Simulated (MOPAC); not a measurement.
**Geometry relaxation of CH3NSe**

CH3NSe, SMILES N=C[SeH], computed with PM6, closed shell (MOPAC 23.2.5).

The geometry comes from this level: GFN2-xTB.

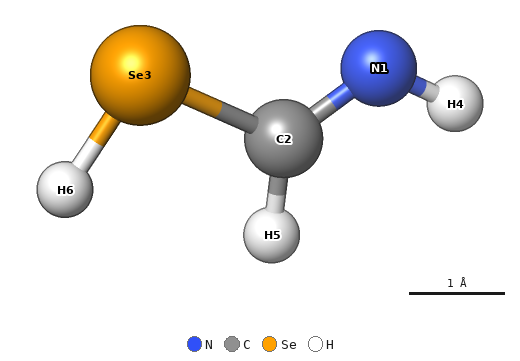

The starting structure (ball-and-stick view, seen at a tilt; atoms are numbered from 1 in the order of the input). Bond lengths as drawn: C–H 1.09 Å, C–N 1.25 Å, C–Se 1.89 Å, H–N 1.01 Å and H–Se 1.45 Å.

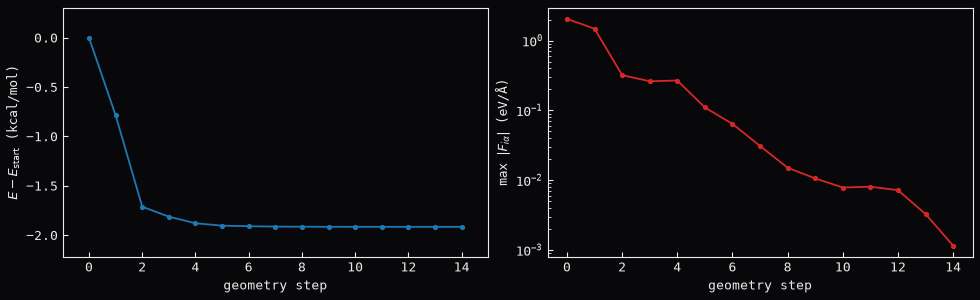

Progress of the relaxation, step by step (steps are counted from 0).

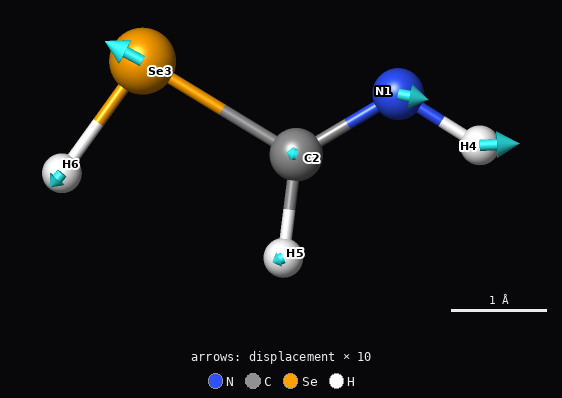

The starting structure with the displacements as teal arrows, magnified 10 times (ball-and-stick view, seen at a tilt). The two geometries are laid on each other by the best rigid fit. After 14 geometry steps the energy has fallen by 1.92 kcal/mol. Largest force component: 2.1 eV/Å at the start, 0.0011 eV/Å at the end. Se3 moves most after the best rigid fit: 0.045 Å. By element the largest moves are Se 0.045 Å, H 0.042 Å, N 0.033 Å, C 0.011 Å. Among the contacts that change: C2–Se3 1.894 → 1.930 Å, N1–C2 1.249 → 1.282 Å, Se3–H6 1.454 → 1.468 Å, C2–H5 1.094 → 1.102 Å. (Atoms are counted from 1 in the order of the input.)

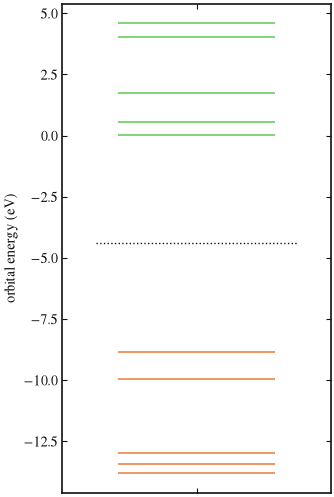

Orbital energies near the frontier; the dotted line parts filled from empty levels, and levels within 0.02 eV of each other stand side by side. Highest filled −8.84 eV, lowest empty 0.02 eV, 8.86 eV apart.

The input and output of the run follow.

The input (input.mop)
```
PM6 EF CHARGE=0 CYCLES=300 GNORM=0.05 PRECISE THREADS=1 AUX(PRECISION=6)
CH3NSe charge 0

N     -0.801810    -1.050480    -0.449290
C     -0.095180    -0.054890    -0.185240
Se     0.594150     0.104460     1.572080
H     -1.168630    -1.120490    -1.392630
H      0.186160     0.765110    -0.853320
H      1.285310     1.356300     1.308400
```

Launched with:
```bash
mopac input.mop
```

The program's output
```
MOPAC v23.2.5
PM6 CALCULATION RESULTS

 *  PM6        - The PM6 Hamiltonian to be used
 *
 *
 *
 *                 CHARGE ON SYSTEM = 0
 *
 *
 *
 *  PRECISE    - TIGHTER CRITERIA TO BE USED
 *  EF         - USE EF ROUTINE FOR MINIMUM SEARCH
 *  THREADS=1  - MULTI-THREADING NOT USED
 *  CYCLES=    - DO A MAXIMUM OF 300 STEPS
 *  GNORM      - EXIT WHEN GRADIENT NORM DROPS BELOW 0.050
 *  AUX        - OUTPUT AUXILIARY INFORMATION
PM6 EF CHARGE=0 CYCLES=300 GNORM=0.05 PRECISE THREADS=1 AUX(PRECISION=6)
 CH3NSe charge 0

   ATOM   CHEMICAL          X               Y               Z
  NUMBER   SYMBOL      (ANGSTROMS)     (ANGSTROMS)     (ANGSTROMS)

     1       N         -0.80181000  *  -1.05048000  *  -0.44929000  *
     2       C         -0.09518000  *  -0.05489000  *  -0.18524000  *
     3      Se          0.59415000  *   0.10446000  *   1.57208000  *
     4       H         -1.16863000  *  -1.12049000  *  -1.39263000  *
     5       H          0.18616000  *   0.76511000  *  -0.85332000  *
     6       H          1.28531000  *   1.35630000  *   1.30840000  *

          CARTESIAN COORDINATES

    NO.       ATOM           X           Y           Z

     1         N         -0.8018     -1.0505     -0.4493
     2         C         -0.0952     -0.0549     -0.1852
     3        Se          0.5941      0.1045      1.5721
     4         H         -1.1686     -1.1205     -1.3926
     5         H          0.1862      0.7651     -0.8533
     6         H          1.2853      1.3563      1.3084

           Empirical Formula: C H3 N Se  =     6 atoms

      MOLECULAR POINT GROUP   :   Cs

      RHF CALCULATION, NO. OF DOUBLY OCCUPIED LEVELS = 9

          Geometry optimization using EF

          DIAGONAL MATRIX USED AS START HESSIAN

 CYCLE:     1 TIME:   0.004 TIME LEFT:  2.00D  GRAD.:    90.215 HEAT:  33.17753
 CYCLE:     2 TIME:   0.004 TIME LEFT:  2.00D  GRAD.:    61.398 HEAT:  32.39164
 CYCLE:     3 TIME:   0.004 TIME LEFT:  2.00D  GRAD.:    13.567 HEAT:  31.46614
 CYCLE:     4 TIME:   0.004 TIME LEFT:  2.00D  GRAD.:    12.003 HEAT:  31.36522
 CYCLE:     5 TIME:   0.000 TIME LEFT:  2.00D  GRAD.:    11.436 HEAT:  31.29842
 CYCLE:     6 TIME:   0.004 TIME LEFT:  2.00D  GRAD.:     4.121 HEAT:  31.27421
 CYCLE:     7 TIME:   0.004 TIME LEFT:  2.00D  GRAD.:     3.143 HEAT:  31.26828
 CYCLE:     8 TIME:   0.000 TIME LEFT:  2.00D  GRAD.:     1.068 HEAT:  31.26447
 CYCLE:     9 TIME:   0.004 TIME LEFT:  2.00D  GRAD.:     0.644 HEAT:  31.26358
 CYCLE:    10 TIME:   0.004 TIME LEFT:  2.00D  GRAD.:     0.387 HEAT:  31.26276
 CYCLE:    11 TIME:   0.000 TIME LEFT:  2.00D  GRAD.:     0.312 HEAT:  31.26259
 CYCLE:    12 TIME:   0.004 TIME LEFT:  2.00D  GRAD.:     0.250 HEAT:  31.26241
 CYCLE:    13 TIME:   0.000 TIME LEFT:  2.00D  GRAD.:     0.204 HEAT:  31.26232
 CYCLE:    14 TIME:   0.004 TIME LEFT:  2.00D  GRAD.:     0.114 HEAT:  31.26225
 CYCLE:    15 TIME:   0.000 TIME LEFT:  2.00D  GRAD.:     0.050 HEAT:  31.26224

     GRADIENT =  0.04960 IS LESS THAN CUTOFF =  0.05000

 -------------------------------------------------------------------------------
 PM6 EF CHARGE=0 CYCLES=300 GNORM=0.05 PRECISE THREADS=1 AUX(PRECISION=6)
 CH3NSe charge 0

     GEOMETRY OPTIMISED USING EIGENVECTOR FOLLOWING (EF).
     SCF FIELD WAS ACHIEVED

                              PM6 CALCULATION

          FINAL HEAT OF FORMATION =         31.26224 KCAL/MOL =     130.80120 KJ/MOL

          COSMO AREA              =         96.71 SQUARE ANGSTROMS
          COSMO VOLUME            =         80.72 CUBIC ANGSTROMS

          GRADIENT NORM           =          0.04960          =       0.02025 PER ATOM
          IONIZATION POTENTIAL    =          8.844686 EV
          HOMO LUMO ENERGIES (EV) =         -8.845  0.023
          NO. OF FILLED LEVELS    =          9
          MOLECULAR WEIGHT        =        108.0014         POINT GROUP:  Cs

          MOLECULAR DIMENSIONS (Angstroms)

            Atom       Atom       Distance
            H     6    H     4     4.46621
            H     5   Se     3     2.19653
            H     4    H     5     0.00356

          SCF CALCULATIONS        =         20

          WALL-CLOCK TIME         =      0.051 SECONDS
          COMPUTATION TIME        =      0.034 SECONDS

   ATOM   CHEMICAL          X               Y               Z
  NUMBER   SYMBOL      (ANGSTROMS)     (ANGSTROMS)     (ANGSTROMS)

     1       N         -0.82458276  *  -1.06614810  *  -0.48651975  *
     2       C         -0.09752450  *  -0.05311147  *  -0.19078257  *
     3      Se          0.60717057  *   0.11123597  *   1.59798604  *
     4       H         -1.19585008  *  -1.15065454  *  -1.43175676  *
     5       H          0.18558080  *   0.77101356  *  -0.86482919  *
     6       H          1.29085049  *   1.37285534  *   1.28766082  *

                             CARTESIAN COORDINATES

   1    N       -0.824582757    -1.066148100    -0.486519747
   2    C       -0.097524495    -0.053111473    -0.190782572
   3   Se        0.607170572     0.111235969     1.597986040
   4    H       -1.195850082    -1.150654541    -1.431756760
   5    H        0.185580799     0.771013557    -0.864829193
   6    H        1.290850490     1.372855344     1.287660825

           Empirical Formula: C H3 N Se  =     6 atoms

      MOLECULAR POINT GROUP   :   Cs

                  EIGENVALUES
 -31.11439 -23.54379 -20.73481 -18.00820 -13.80862 -13.41296 -12.99971  -9.94882
  -8.84469   0.02305   0.54888   1.75642   4.04282   4.58978   6.52446

              NET ATOMIC CHARGES AND DIPOLE CONTRIBUTIONS

  ATOM NO.   TYPE          CHARGE      No. of ELECS.   s-Pop       p-Pop
    1          N          -0.375651        5.3757     1.68590     3.68975
    2          C          -0.077797        4.0778     1.13258     2.94522
    3         Se           0.023858        5.9761     1.98613     3.99001
    4          H           0.222660        0.7773     0.77734
    5          H           0.131264        0.8687     0.86874
    6          H           0.075666        0.9243     0.92433
 DIPOLE           X         Y         Z       TOTAL
 POINT-CHG.     0.901     1.711    -0.476     1.991
 HYBRID         0.136     0.900    -1.256     1.551
 SUM            1.037     2.611    -1.732     3.301

          ATOMIC ORBITAL ELECTRON POPULATIONS

     Atom    s        px        py        pz
    1  N   1.68590   1.11898   1.25220   1.31857
    2  C   1.13258   0.94216   0.97277   1.03028
    3 Se   1.98613   1.64802   1.30853   1.03346
    4  H   0.77734
    5  H   0.86874
    6  H   0.92433

 *                    *
 * JOB ENDED NORMALLY *
 *                    *

 TOTAL JOB TIME:             0.05 SECONDS

 == MOPAC DONE ==
```

Trajectory as extended XYZ (Å, eV, eV/Å), 15 frames, from step=0 to step=14
```
6
Properties=species:S:1:pos:R:3:forces:R:3 step=0 energy=1.43871
N    -0.8018   -1.0505   -0.4493   -1.5871  -2.0527  -0.9025
C    -0.0952   -0.0549   -0.1852    1.3490   2.0004   0.3425
Se    0.5941    0.1045    1.5721    0.2896  -0.1526   1.1271
H    -1.1686   -1.1205   -1.3926   -0.2561  -0.3175  -0.2056
H     0.1862    0.7651   -0.8533    0.0671   0.2359  -0.2380
H     1.2853    1.3563    1.3084    0.1375   0.2865  -0.1236
6
Properties=species:S:1:pos:R:3:forces:R:3 step=1 energy=1.40464
N    -0.8196   -1.0739   -0.4620    0.8859   1.2457   0.4241
C    -0.0830   -0.0327   -0.1837   -0.9739  -1.4814  -0.2531
Se    0.5969    0.1056    1.5781    0.2001  -0.0961   0.7716
H    -1.1719   -1.1244   -1.3955   -0.2991  -0.2166  -0.5282
H     0.1873    0.7668   -0.8582    0.0617   0.3171  -0.3582
H     1.2875    1.3591    1.3046    0.1253   0.2314  -0.0562
6
Properties=species:S:1:pos:R:3:forces:R:3 step=2 energy=1.36450
N    -0.8201   -1.0688   -0.4659    0.1087   0.3203  -0.2819
C    -0.0930   -0.0437   -0.1947   -0.0678  -0.1689   0.1091
Se    0.6018    0.1066    1.5899    0.1020   0.0732   0.1719
H    -1.1786   -1.1325   -1.4180   -0.1299  -0.1853  -0.0313
H     0.1857    0.7767   -0.8776   -0.0363  -0.0758   0.0287
H     1.2887    1.3682    1.2954    0.0233   0.0365   0.0035
6
Properties=species:S:1:pos:R:3:forces:R:3 step=3 energy=1.36013
N    -0.8214   -1.0647   -0.4775   -0.0384  -0.0879   0.0443
C    -0.0961   -0.0508   -0.1887    0.1390   0.2616  -0.1025
Se    0.6041    0.1087    1.5927    0.0631   0.0131   0.1747
H    -1.1827   -1.1407   -1.4178   -0.1521  -0.1094  -0.2359
H     0.1842    0.7733   -0.8774   -0.0325  -0.1203   0.1343
H     1.2892    1.3697    1.2927    0.0208   0.0429  -0.0148
6
Properties=species:S:1:pos:R:3:forces:R:3 step=4 energy=1.35723
N    -0.8237   -1.0628   -0.4826   -0.2015  -0.2683  -0.1997
C    -0.0982   -0.0519   -0.1928    0.1236   0.1206   0.1693
Se    0.6070    0.1103    1.5975    0.0030   0.0182  -0.0041
H    -1.1898   -1.1527   -1.4340    0.0066  -0.0026   0.1000
H     0.1815    0.7654   -0.8670    0.0644   0.1253  -0.0684
H     1.2898    1.3724    1.2888    0.0038   0.0069   0.0030
6
Properties=species:S:1:pos:R:3:forces:R:3 step=5 energy=1.35618
N    -0.8257   -1.0652   -0.4851    0.0193   0.0176  -0.0495
C    -0.0972   -0.0518   -0.1885   -0.0589  -0.0390  -0.1101
Se    0.6073    0.1108    1.5976    0.0064   0.0115   0.0218
H    -1.1904   -1.1523   -1.4360    0.0177   0.0217   0.0806
H     0.1828    0.7691   -0.8712    0.0122  -0.0193   0.0563
H     1.2902    1.3727    1.2882    0.0033   0.0075   0.0009
6
Properties=species:S:1:pos:R:3:forces:R:3 step=6 energy=1.35592
N    -0.8263   -1.0658   -0.4866    0.0640   0.0378   0.0513
C    -0.0981   -0.0523   -0.1916   -0.0198  -0.0398   0.0227
Se    0.6078    0.1111    1.5989   -0.0226   0.0032  -0.0554
H    -1.1903   -1.1516   -1.4325   -0.0391  -0.0080  -0.0441
H     0.1832    0.7694   -0.8695    0.0152   0.0024   0.0231
H     1.2904    1.3729    1.2881    0.0024   0.0045   0.0025
6
Properties=species:S:1:pos:R:3:forces:R:3 step=7 energy=1.35576
N    -0.8257   -1.0652   -0.4859    0.0022  -0.0309  -0.0041
C    -0.0979   -0.0528   -0.1905    0.0032   0.0092   0.0066
Se    0.6074    0.1110    1.5979   -0.0045   0.0010   0.0003
H    -1.1908   -1.1517   -1.4331   -0.0198  -0.0003  -0.0039
H     0.1838    0.7692   -0.8669    0.0177   0.0158   0.0028
H     1.2906    1.3729    1.2885    0.0013   0.0052  -0.0018
6
Properties=species:S:1:pos:R:3:forces:R:3 step=8 energy=1.35572
N    -0.8257   -1.0655   -0.4861    0.0079  -0.0151  -0.0073
C    -0.0979   -0.0530   -0.1903   -0.0025   0.0031  -0.0030
Se    0.6074    0.1111    1.5979   -0.0017   0.0030   0.0035
H    -1.1914   -1.1516   -1.4334   -0.0137   0.0018   0.0044
H     0.1844    0.7699   -0.8660    0.0111   0.0062   0.0035
H     1.2909    1.3731    1.2882   -0.0011   0.0009  -0.0010
6
Properties=species:S:1:pos:R:3:forces:R:3 step=9 energy=1.35568
N    -0.8255   -1.0660   -0.4866    0.0106   0.0014  -0.0040
C    -0.0982   -0.0532   -0.1903    0.0009   0.0007  -0.0042
Se    0.6074    0.1113    1.5979   -0.0017   0.0009   0.0044
H    -1.1929   -1.1513   -1.4334   -0.0077   0.0021   0.0050
H     0.1856    0.7708   -0.8643    0.0004  -0.0032  -0.0007
H     1.2912    1.3731    1.2877   -0.0025  -0.0018  -0.0005
6
Properties=species:S:1:pos:R:3:forces:R:3 step=10 energy=1.35567
N    -0.8253   -1.0662   -0.4867    0.0078   0.0032  -0.0014
C    -0.0982   -0.0532   -0.1903    0.0044  -0.0007  -0.0023
Se    0.6074    0.1113    1.5980   -0.0017   0.0013   0.0027
H    -1.1936   -1.1512   -1.4331   -0.0061   0.0014   0.0025
H     0.1859    0.7709   -0.8641   -0.0020  -0.0029  -0.0018
H     1.2912    1.3730    1.2874   -0.0024  -0.0023   0.0003
6
Properties=species:S:1:pos:R:3:forces:R:3 step=11 energy=1.35567
N    -0.8249   -1.0662   -0.4867    0.0019   0.0028   0.0009
C    -0.0982   -0.0531   -0.1905    0.0081  -0.0020  -0.0003
Se    0.6073    0.1113    1.5980   -0.0023   0.0003   0.0005
H    -1.1945   -1.1509   -1.4326   -0.0035   0.0002  -0.0004
H     0.1861    0.7710   -0.8642   -0.0034  -0.0011  -0.0018
H     1.2912    1.3728    1.2871   -0.0008  -0.0002   0.0010
6
Properties=species:S:1:pos:R:3:forces:R:3 step=12 energy=1.35566
N    -0.8247   -1.0662   -0.4867   -0.0008   0.0010   0.0011
C    -0.0980   -0.0530   -0.1906    0.0072  -0.0023   0.0001
Se    0.6073    0.1113    1.5980   -0.0015   0.0006  -0.0004
H    -1.1951   -1.1508   -1.4322   -0.0021   0.0000  -0.0011
H     0.1860    0.7709   -0.8644   -0.0026   0.0003  -0.0010
H     1.2910    1.3727    1.2871   -0.0001   0.0005   0.0014
6
Properties=species:S:1:pos:R:3:forces:R:3 step=13 energy=1.35566
N    -0.8245   -1.0661   -0.4865   -0.0033  -0.0014   0.0002
C    -0.0975   -0.0531   -0.1908    0.0017  -0.0011   0.0000
Se    0.6071    0.1112    1.5980    0.0000  -0.0004  -0.0007
H    -1.1960   -1.1506   -1.4316    0.0007   0.0000  -0.0007
H     0.1856    0.7710   -0.8649    0.0000   0.0008   0.0005
H     1.2908    1.3728    1.2876    0.0009   0.0020   0.0008
6
Properties=species:S:1:pos:R:3:forces:R:3 step=14 energy=1.35566
N    -0.8246   -1.0661   -0.4865   -0.0011  -0.0009   0.0000
C    -0.0975   -0.0531   -0.1908    0.0007  -0.0006   0.0000
Se    0.6072    0.1112    1.5980    0.0003   0.0001  -0.0004
H    -1.1959   -1.1507   -1.4318   -0.0001   0.0003  -0.0003
H     0.1856    0.7710   -0.8648    0.0001   0.0002   0.0002
H     1.2909    1.3729    1.2877    0.0001   0.0008   0.0006
```

Results in brief

- outcome: converged
- heat of formation: 31.26 kcal/mol
- basis functions: 15
- largest force: 0.001 eV/Å
- HOMO: −8.85 eV
- LUMO: 0.02 eV
- dipole moment: 3.30 D
- hardware: 1 thread of Intel Xeon @ 2.50GHz (Skylake/Cascade Lake), 192 GiB of memory available, shared host
- peak memory: 0.12 GiB

Remarks

MOPAC's energies along a path are heats of formation.
